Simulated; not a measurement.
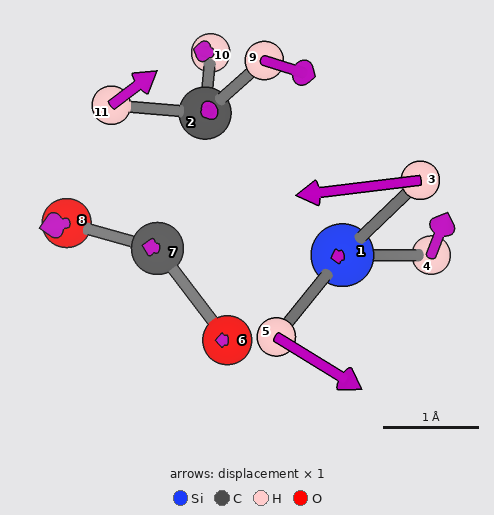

This is a constrained relaxation of C$_{2}$H$_{6}$O$_{2}$Si. The starting structure is drawn; purple arrows show the displacements, at their true length. The two geometries are superimposed by the best rigid fit.

A ball-and-stick model, seen from a free direction.

The reaction that was planned forms Si1–O6, C2–C7 and breaks Si1–C2 (atoms numbered from 1 in input order).

Theory: RKS PBE0-D4/def2-SVP.

Input file:
```yaml
crystal:
  periodic: [false, false, false]
  atoms:
    - {symbol: Si, position_ang: [-0.830000, -0.349000, -0.931800]}
    - {symbol: C, position_ang: [0.558900, -0.420700, 0.699200]}
    - {symbol: H, position_ang: [-1.101700, -1.814600, -1.080600]}
    - {symbol: H, position_ang: [0.008500, -0.163300, -2.109300]}
    - {symbol: H, position_ang: [-2.091100, 0.043000, -0.315500]}
    - {symbol: O, position_ang: [-0.344900, 1.568900, -0.583700]}
    - {symbol: C, position_ang: [0.420900, 1.339400, 0.344500]}
    - {symbol: O, position_ang: [1.104300, 1.950700, 1.083900]}
    - {symbol: H, position_ang: [0.345800, -1.487800, 0.561200]}
    - {symbol: H, position_ang: [1.643500, -0.395000, 0.587700]}
    - {symbol: H, position_ang: [0.285800, -0.271400, 1.744300]}
basis:
  gaussian: {orbitals: def2-SVP}
hamiltonian: {xc: pbe0, dispersion: d4}
relax: {f_tol: 0.04, max_steps: 150, escape_saddle: false, constraints: [{distance: [0, 5]}, {distance: [1, 6]}, {distance: [0, 1]}]}
```

Command:
```bash
dft run in.yaml --threads 4 --pin off --events-out ev --progress --plain --max-ram 9574MiB
```

Which element moves most?

Answer. Hydrogen: up to 1.38 Å, against 0.43 Å for oxygen.

What happened in the run?

Answer. The largest move after the best rigid fit is that of H3, 1.38 Å. Largest moves by element: H 1.38 Å, O 0.43 Å, C 0.24 Å, Si 0.15 Å. Near-neighbour distances that change, for instance: Si1–H9 2.215 → 2.020 Å, Si1–H5 1.457 → 1.502 Å, O6–C7 1.225 → 1.268 Å, Si1–H4 1.457 → 1.487 Å. Among the angles between lasting bonds that change: H4–Si1–H5 143.6° → 104.3°, H3–Si1–H4 98.6° → 116.4°, H9–C2–H11 101.8° → 110.4°. After 25 accepted moves (27 points after the start) the energy has fallen by 9.90 kcal/mol. The largest force component left free by the constraints goes from 0.69 to 0.021 eV/Å. The line search rejected the trial steps at points 14, 22 of the run, counted from 0. The run took 47 s on 4 threads of Arm Neoverse V1, on a shared host.
